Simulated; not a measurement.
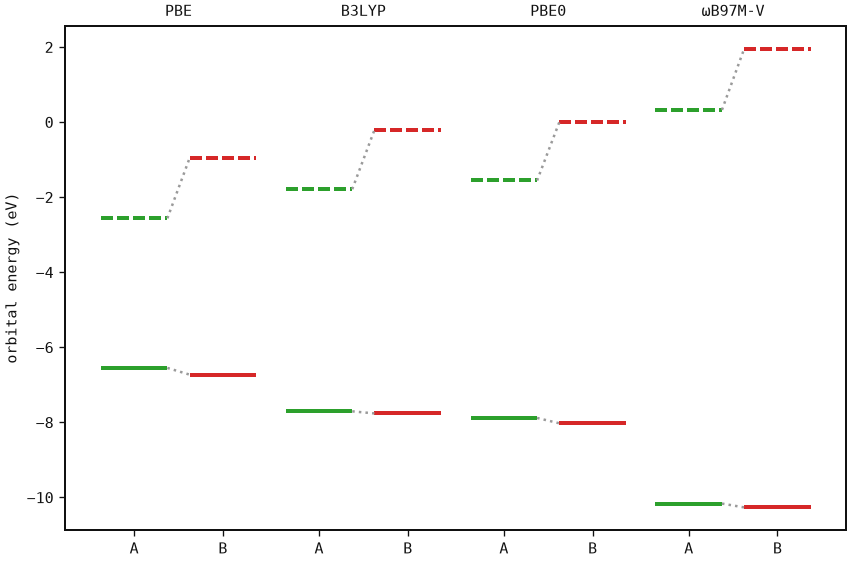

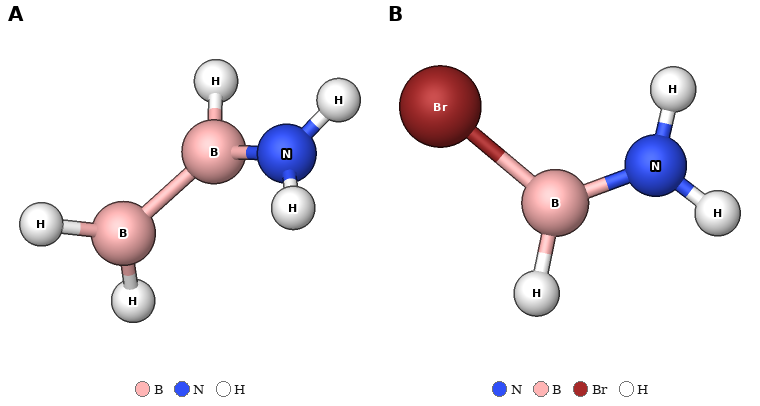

One change: A, B₂NH₅ (SMILES BBN), becomes B, BNH₃Br (SMILES NBBr). BH₂ on B is replaced by Br. HOMO (solid) and LUMO (dashed) computed in def2-TZVPP at PBE0-D4/def2-TZVP geometries, both minima by their frequencies, gas phase. Empty levels above zero depend strongly on the basis.

### What does the change do to HOMO and LUMO?

PBE: the HOMO falls by 0.18 eV, the LUMO rises by 1.60 eV, and the separation goes from 3.99 to 5.77 eV. B3LYP: the HOMO falls by 0.06 eV, the LUMO rises by 1.58 eV, and the separation goes from 5.92 to 7.55 eV. PBE0: the HOMO falls by 0.14 eV, the LUMO rises by 1.55 eV, and the separation goes from 6.33 to 8.02 eV. ωB97M-V: the HOMO falls by 0.10 eV, the LUMO rises by 1.63 eV, and the separation goes from 10.49 to 12.22 eV.

### Do the functionals agree on the effect?

They agree on the direction for both levels; the HOMO shift lies between −0.18 and −0.06 eV and the LUMO shift between 1.55 and 1.63 eV, while the separations themselves differ by up to 6.5 eV between functionals.
